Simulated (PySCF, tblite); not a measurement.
**C5H11AsOSi: geometry, infrared bands and NMR shifts**

What infrared bands and NMR shifts should C5H11AsOSi (`O=C1C[As](CC[SiH3])C1`) show?

Computed with tblite 0.8.0 and PySCF 2.14.0, with density-fitted response routines of our own, on a single molecule in the gas phase. Atoms count from 0, in the outputs and in this text.

### Step 1. Starting geometry

19 atoms, charge 0, multiplicity 1; geometry from: force field or distance geometry start.

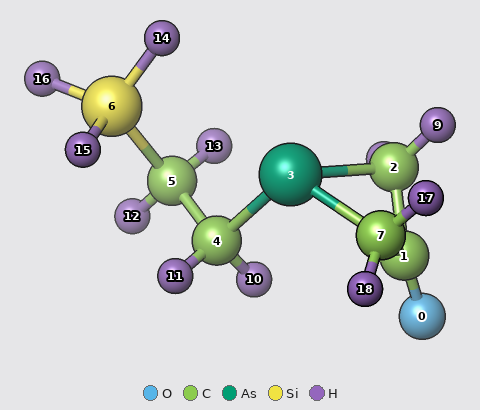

As it starts; oxygen blue, carbon green, arsenic teal, silicon yellow, hydrogen purple, atoms numbered; sticks join atoms by distance.

### Step 2. Geometry optimisation with GFN2-xTB

What the job is given:

```
{"job": {"kind": "relax", "xc": "GFN2-xTB", "basis": "xTB"}, "charge": 0, "multiplicity": 1}
O     -2.798000     1.348000    -1.298500
C     -2.432100     0.511400    -0.487400
C     -1.884100    -0.893600    -0.588600
As    -0.492600    -0.274100     0.677300
C      0.672700     0.956000    -0.340500
C      1.768200     0.089800    -0.911000
Si     2.769000    -0.764400     0.419400
C     -2.291100     0.421500     1.013500
H     -1.470400    -1.095200    -1.613200
H     -2.520800    -1.696200    -0.204800
H      0.090300     1.363400    -1.210400
H      1.072800     1.746400     0.299000
H      2.413000     0.741000    -1.539900
H      1.365800    -0.698200    -1.604200
H      2.123500    -2.004300     0.860700
H      2.817100     0.164200     1.592700
H      4.134400    -1.015900    -0.101800
H     -2.987800    -0.292300     1.511800
H     -2.359700     1.401900     1.533300
```

The run is started by

```sh
OMP_NUM_THREADS=1 python probes_run.py task.json out
```

One launch serves the whole session: the jobs run in the order shown.

Output:

```text
step      E/eV     max force
  0    -664.01124    3.746
  1    -664.47250    1.484
  2    -664.68063    1.230
  3    -664.80359    0.729
  4    -664.83452    1.202
  5    -664.86717    0.519
  6    -664.89665    0.357
  7    -664.91769    0.328
  8    -664.93562    0.371
  9    -664.95074    0.381
 10    -664.96292    0.318
 11    -664.97235    0.281
 12    -664.98027    0.255
 13    -664.98759    0.211
 14    -664.99426    0.259
 15    -664.99969    0.217
 16    -665.00350    0.178
 17    -665.00653    0.191
 18    -665.01030    0.184
 19    -665.01580    0.263
 20    -665.02249    0.243
 21    -665.02807    0.187
 22    -665.03123    0.103
 23    -665.03307    0.101
 24    -665.03482    0.106
 25    -665.03673    0.143
 26    -665.03872    0.141
 27    -665.04068    0.133
 28    -665.04261    0.136
 29    -665.04442    0.091
 30    -665.04589    0.091
 31    -665.04694    0.065
 32    -665.04773    0.073
 33    -665.04845    0.070
 34    -665.04922    0.060
 35    -665.05016    0.075
 36    -665.05131    0.097
 37    -665.05251    0.096
 38    -665.05345    0.078
 39    -665.05415    0.081
 40    -665.05490    0.069
 41    -665.05593    0.098
 42    -665.05719    0.094
 43    -665.05830    0.053
 44    -665.05901    0.046
 45    -665.05948    0.047
 46    -665.05983    0.052
 47    -665.06006    0.035
 48    -665.06019    0.020
 49    -665.06028    0.018
 50    -665.06036    0.021
 51    -665.06044    0.016
 52    -665.06051    0.020
 53    -665.06056    0.021
 54    -665.06061    0.018
 55    -665.06066    0.016
 56    -665.06072    0.018
 57    -665.06080    0.024
 58    -665.06091    0.027
 59    -665.06104    0.028
 60    -665.06119    0.030
 61    -665.06137    0.031
 62    -665.06156    0.038
 63    -665.06176    0.035
 64    -665.06193    0.027
 65    -665.06208    0.033
 66    -665.06223    0.036
 67    -665.06239    0.040
 68    -665.06255    0.030
 69    -665.06267    0.033
 70    -665.06276    0.031
 71    -665.06288    0.034
 72    -665.06303    0.043
 73    -665.06323    0.037
 74    -665.06343    0.048
 75    -665.06364    0.048
 76    -665.06390    0.050
 77    -665.06428    0.071
 78    -665.06479    0.068
 79    -665.06531    0.050
 80    -665.06576    0.054
 81    -665.06620    0.060
 82    -665.06674    0.073
 83    -665.06742    0.076
 84    -665.06815    0.094
 85    -665.06864    0.085
 86    -665.06910    0.066
 87    -665.06940    0.042
 88    -665.06983    0.042
 89    -665.07003    0.046
 90    -665.07039    0.044
 91    -665.07070    0.044
 92    -665.07113    0.051
 93    -665.07152    0.051
 94    -665.07177    0.032
 95    -665.07189    0.028
 96    -665.07202    0.030
 97    -665.07213    0.026
 98    -665.07229    0.019
 99    -665.07234    0.020
100    -665.07241    0.014
101    -665.07244    0.014
102    -665.07246    0.013
103    -665.07248    0.011
104    -665.07250    0.009
```

The steps of the relaxation: (not every step is listed)

```csv
step,energy from step 0 (eV),largest force (eV/Å)
0,0.0000,3.7459
1,-0.4613,1.4840
2,-0.6694,1.2299
3,-0.7923,0.7292
4,-0.8233,1.2017
5,-0.8559,0.5187
6,-0.8854,0.3568
7,-0.9064,0.3277
8,-0.9244,0.3706
17,-0.9953,0.1905
26,-1.0275,0.1415
35,-1.0389,0.0746
44,-1.0478,0.0457
53,-1.0493,0.0205
62,-1.0503,0.0379
71,-1.0516,0.0339
80,-1.0545,0.0543
89,-1.0588,0.0456
98,-1.0610,0.0191
99,-1.0611,0.0199
100,-1.0612,0.0145
101,-1.0612,0.0144
102,-1.0612,0.0130
103,-1.0612,0.0108
104,-1.0613,0.0091
```

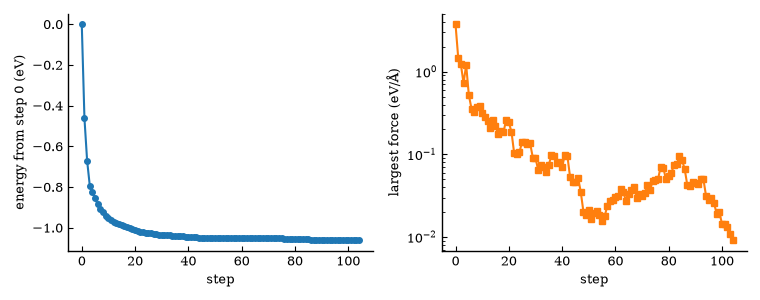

Energy and largest force along the relaxation.

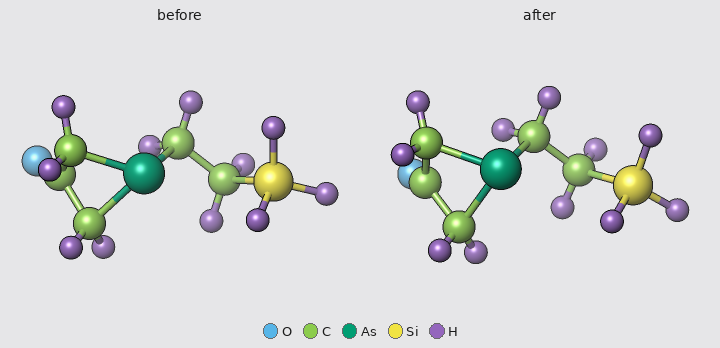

The geometry before (left) and after (right).

Close pairs (by a distance rule), those that changed most:

```csv
bond,before (Å),after (Å),change (Å)
As3–C7,1.957,2.003,+0.046
C2–H8,1.123,1.089,-0.034
C5–Si6,1.871,1.903,+0.032
C5–H13,1.124,1.094,-0.030
C4–H10,1.123,1.095,-0.029
Si6–H15,1.497,1.469,-0.028
C7–H17,1.115,1.090,-0.025
C2–As3,1.981,2.005,+0.024
```

The end geometry stands in the next job.

### Step 3. Infrared spectrum with GFN2-xTB

What the job is given:

```
{"job": {"kind": "ir", "xc": "GFN2-xTB", "basis": "xTB"}, "charge": 0, "multiplicity": 1}
O     -2.430862     0.999180    -1.539026
C     -2.315049     0.268991    -0.584802
C     -1.669730    -1.081341    -0.563622
As    -0.609865    -0.335129     0.966073
C      0.533069     0.948937    -0.027047
C      1.644314     0.261994    -0.816769
Si     2.762461    -0.841070     0.257918
C     -2.341925     0.665630     0.857702
H     -1.205852    -1.388812    -1.499452
H     -2.323746    -1.865818    -0.182591
H     -0.094700     1.548422    -0.694171
H      0.975508     1.631238     0.708203
H      2.242324     1.025880    -1.320669
H      1.197237    -0.345521    -1.608624
H      1.991340    -2.009686     0.721122
H      3.234752    -0.068105     1.414685
H      3.899238    -1.273122    -0.560358
H     -3.093141     0.130844     1.438015
H     -2.405178     1.736736     1.041116
```

Output:

```text
mode    cm-1     km/mol
  1      20.4      0.24
  2      44.8      0.44
  3      97.5      3.48
  4     121.1      0.85
  5     150.7      0.44
  6     168.2      0.17
  7     240.7      0.81
  8     323.3      0.23
  9     361.9      5.07
 10     470.2      0.43
 11     496.3     14.80
 12     502.8     28.87
 13     539.4     24.00
 14     548.7     89.89
 15     554.9     50.16
 16     685.8     19.56
 17     694.3     41.52
 18     719.8     10.64
 19     756.7     27.46
 20     767.6    175.96
 21     778.3    169.59
 22     785.7    370.37
 23     799.7     60.64
 24     852.1     47.05
 25     893.8      1.45
 26     927.9      0.30
 27    1039.3     43.48
 28    1053.4      6.83
 29    1056.4     10.25
 30    1067.8     12.46
 31    1083.3     16.67
 32    1126.7     82.53
 33    1148.9      7.61
 34    1261.6      1.92
 35    1288.9      2.20
 36    1402.0      4.89
 37    1408.9      0.40
 38    1455.2      1.00
 39    1478.7      1.96
 40    1764.7    543.30
 41    2154.5    289.03
 42    2210.9    252.08
 43    2246.4    364.95
 44    2903.5     43.21
 45    2924.4     20.25
 46    2942.1     58.40
 47    2958.2      5.91
 48    2961.6     24.07
 49    2967.9     44.87
 50    2986.5     28.63
 51    2991.7     29.33
```

Which atoms move in the most intense modes:

```csv
cm⁻¹,km/mol,atoms
549,89.9,"H16 48 %, H15 16 %, Si6 11 %"
768,176.0,"H16 25 %, H15 22 %"
778,169.6,"H14 54 %, H15 27 %"
786,370.4,"H16 33 %, H14 25 %, H15 16 %, Si6 16 %"
1765,543.3,"C1 63 %, O0 35 %"
2154,289.0,H14 97 %
2211,252.1,H15 96 %
2246,364.9,H16 96 %
```

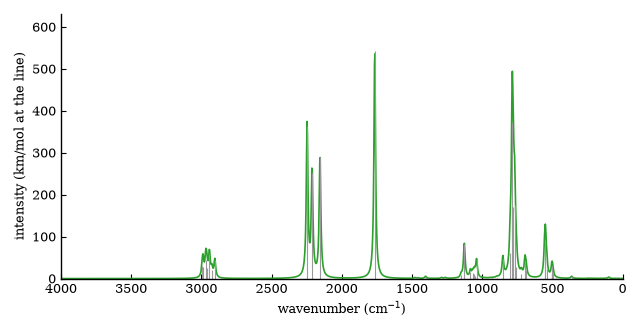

The infrared spectrum from these modes, unscaled. Lines are broadened to a width of 14 cm⁻¹ (Lorentzian).

### Step 4. NMR shieldings: PBE0/pcSseg-1

The job, as its differences from that of step 3:

```diff
@@ -1,2 +1,2 @@
-{"job": {"kind": "ir", "xc": "GFN2-xTB", "basis": "xTB"}, "charge": 0, "multiplicity": 1}
+{"job": {"kind": "nmr", "xc": "PBE0", "basis": "pcSseg-1"}, "charge": 0, "multiplicity": 1}
 O     -2.430862     0.999180    -1.539026
```

Level: GIAO PBE0/pcSseg-1 NMR shielding, non-relativistic, gas phase.

Output:

```text
coarse grid: 72016 points
cycle   1  E = -2796.5669340183  dE =  1.082e-01  |g| = 1.076e+00  |ddm| = 4.072e+00
cycle   2  E = -2796.0157163148  dE =  5.512e-01  |g| = 1.895e+00  |ddm| = 3.042e+00
cycle   3  E = -2796.6960333687  dE = -6.803e-01  |g| = 3.911e-01  |ddm| = 2.667e+00
cycle   4  E = -2796.7243228859  dE = -2.829e-02  |g| = 1.103e-01  |ddm| = 3.823e-01
cycle   5  E = -2796.7264230621  dE = -2.100e-03  |g| = 3.553e-02  |ddm| = 1.221e-01
cycle   6  E = -2796.7268010104  dE = -3.779e-04  |g| = 9.247e-03  |ddm| = 5.228e-02
cycle   7  E = -2796.7268213015  dE = -2.029e-05  |g| = 3.019e-03  |ddm| = 1.031e-02
cycle   8  E = -2796.7268232862  dE = -1.985e-06  |g| = 7.115e-04  |ddm| = 3.794e-03
final grid: 151344 points
cycle   9  E = -2796.7268658026  dE =  1.622e-07  |g| = 1.330e-03  |ddm| = 3.035e-03
cycle  10  E = -2796.7268646952  dE =  1.107e-06  |g| = 2.692e-03  |ddm| = 3.293e-03
cycle  11  E = -2796.7268661835  dE = -1.488e-06  |g| = 1.863e-04  |ddm| = 2.208e-03
cycle  12  E = -2796.7268661912  dE = -7.686e-09  |g| = 2.651e-05  |ddm| = 1.747e-04
cycle  13  E = -2796.7268661913  dE = -1.482e-10  |g| = 5.491e-06  |ddm| = 3.513e-05
converged SCF energy = -2796.7268661913

GIAO shielding tensors (ppm)
atom      isotropic    diamagn.    paramagn.     s11        s22        s33       span
  0 O     -183.753     399.077    -582.831   -535.885   -319.866    304.491    840.375
  1 C        3.541     252.048    -248.508    -93.578      4.981     99.218    192.796
  2 C      133.453     252.946    -119.493     81.472    143.930    174.956     93.484
  3 As    1586.890    2876.285   -1289.396   1204.874   1570.889   1984.906    780.032
  4 C      159.332     250.505     -91.173    140.440    161.427    176.130     35.690
  5 C      178.988     251.158     -72.170    166.177    176.744    194.043     27.866
  6 Si     422.169     879.280    -457.111    386.859    420.011    459.637     72.778
  7 C      132.262     256.996    -124.734     80.373    145.482    170.931     90.558
  8 H       28.788      31.598      -2.810     23.324     27.503     35.537     12.213
  9 H       28.511      31.292      -2.781     24.611     25.159     35.763     11.153
 10 H       29.893      32.762      -2.868     24.010     29.809     35.861     11.852
 11 H       30.139      32.666      -2.527     25.058     28.510     36.849     11.791
 12 H       30.412      29.720       0.692     24.280     27.800     39.156     14.876
 13 H       30.957      32.308      -1.351     25.353     31.124     36.393     11.040
 14 H       27.212      29.060      -1.848     22.387     28.480     30.768      8.382
 15 H       27.834      28.949      -1.116     24.563     26.008     32.930      8.366
 16 H       27.821      28.239      -0.418     24.196     25.117     34.150      9.954
 17 H       28.536      31.591      -3.056     24.454     25.072     36.081     11.628
 18 H       28.992      31.503      -2.510     23.831     26.399     36.746     12.915
```

It took 88 s on 1 thread of Arm Neoverse N1, shared host; peak memory 0.98 GiB.

The references, computed at this level on geometries of the same kind, shield at (ppm): ¹H TMS 31.72, ¹³C TMS 186.9, ²⁹Si TMS 349.2, ¹⁷O H2O 336.1, ⁷⁵As AsH3 1989. Their shielding less the atom's gives the shift. The references are single molecules in the gas phase, so shifts against H2O, NH3, PH3, H3PO4 or CFCl3 are not on the usual liquid scales and can be off by tens of ppm. Shifts against hydride references such as AlH4− lie on their own scale. Atoms listed in one row are averaged.

```csv
atoms,environment,σ (ppm),δ (ppm)
C1,ketone carbonyl carbon,3.5,183.4
"C2, C7","sp3 CH2 bonded to As, α to a carbonyl",132.9,54.1
C4,sp3 CH2 bonded to As,159.3,27.6
C5,sp3 CH2 bonded to Si,179.0,7.9
"H14, H15, H16",hydrogen on a silicon bonded to C,27.62,4.09
"H8, H9, H17, H18","hydrogen on an sp3 CH2 bonded to As, α to a carbonyl",28.71,3.01
"H10, H11",hydrogen on an sp3 CH2 bonded to As,30.02,1.70
"H12, H13",hydrogen on an sp3 CH2 bonded to Si,30.68,1.03
O0,ketone oxygen,-183.8,519.8
As3,"arsenic bonded to 3 C, in a 4-membered ring",1587,402
Si6,"silicon bonded to C, 3 H",422.2,-73.0
```

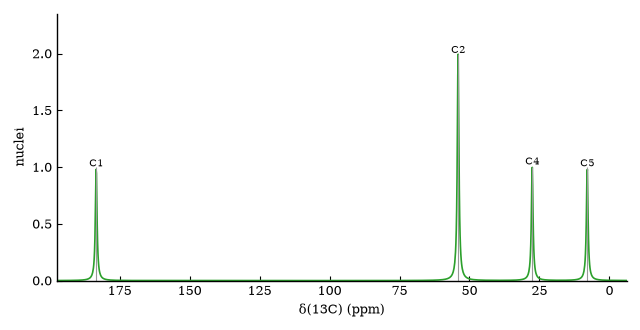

¹³C lines at the computed shifts, without couplings. Lines are broadened to a width of 0.70 ppm (Lorentzian).

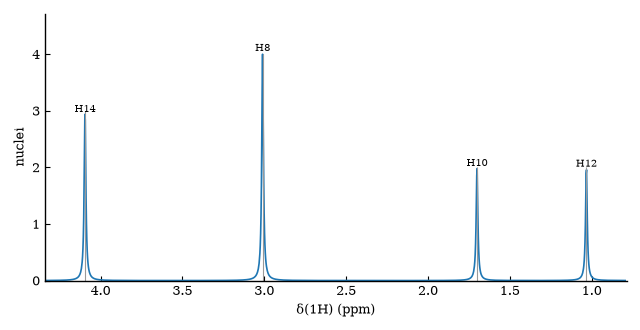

¹H lines at the computed shifts, without couplings. Lines are broadened to a width of 0.01 ppm (Lorentzian).

Charges from the same density, by scheme (e):

```csv
atoms,Mulliken,IAO,Hirshfeld,ESP fit
O0,-0.37,-0.44,-0.26,-0.45
C1,0.18,0.36,0.13,0.30
"C2, C7",-0.25,-0.49,-0.13,-0.13
As3,0.04,0.51,0.25,-0.17
C4,-0.35,-0.43,-0.12,0.22
C5,-0.51,-0.53,-0.16,-0.35
Si6,0.48,0.58,0.30,0.37
```

Mulliken charges:

O0 -0.37; C1 0.18; C2 -0.25; As3 0.04; C4 -0.35; C5 -0.51; Si6 0.48; C7 -0.25; H8 0.15; H9 0.16; H10 0.17; H11 0.15; H12 0.16; H13 0.15; H14 -0.07; H15 -0.08; H16 -0.08; H17 0.16; H18 0.15

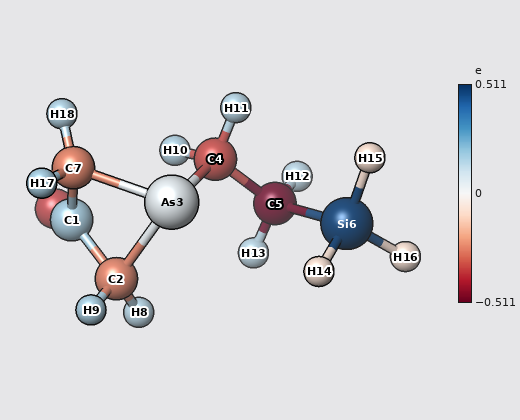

Mulliken charges, as colours on the atoms.

Mayer bond orders: O0–C1 1.97, C1–C2 0.94, C2–As3 0.94, As3–C4 0.99, C4–C5 1.02, C5–Si6 0.91, As3–C7 0.95, C7–C1 0.94.

Ring of atoms C1, C2, As3, C7: NICS(0) -9.8, NICS(1) -6.1, NICS(1)zz -7.0 ppm (means of both faces; NICS(1) differs between them: -8.0 and -4.2).

### Step 5. Results

```
                                                               quantity                       value
                              strongest single infrared mode (GFN2-xTB)       1765 cm⁻¹, 543 km/mol
                                           zero-point energy (GFN2-xTB)               87.5 kcal/mol
¹³C shifts against TMS (PBE0/pcSseg-1, means over atoms taken as alike)  183.4, 54.1, 27.6, 7.9 ppm
 ¹H shifts against TMS (PBE0/pcSseg-1, means over atoms taken as alike)  4.09, 3.01, 1.70, 1.03 ppm
                                 ¹⁷O shifts against H2O (PBE0/pcSseg-1)                   519.8 ppm
                               ⁷⁵As shifts against AsH3 (PBE0/pcSseg-1)                     402 ppm
                                ²⁹Si shifts against TMS (PBE0/pcSseg-1)                   -73.0 ppm
```

Over 104 steps the energy fell by 1.061 eV; of the close pairs, As3–C7 changed most, 1.957 to 2.003 Å. No mode is imaginary among the 51: a minimum at this level. The strongest single mode, at 1765 cm⁻¹, moves mainly C1 and O0. GFN2-xTB is a fitted tight-binding method: band positions and strengths are rough. Its intensities can rank the bands wrongly. C1 (ketone carbonyl carbon) lies farthest downfield among carbon, at 183.4 ppm; low-lying n→π* states of the double bond to the heteroatom give a large paramagnetic term (-249 ppm). At PBE0/pcSseg-1: The largest span, 840 ppm, is at O0, where the paramagnetic term is -583 ppm. Spin-orbit coupling is left out, which matters for shieldings and couplings at and beside the heavy atoms.
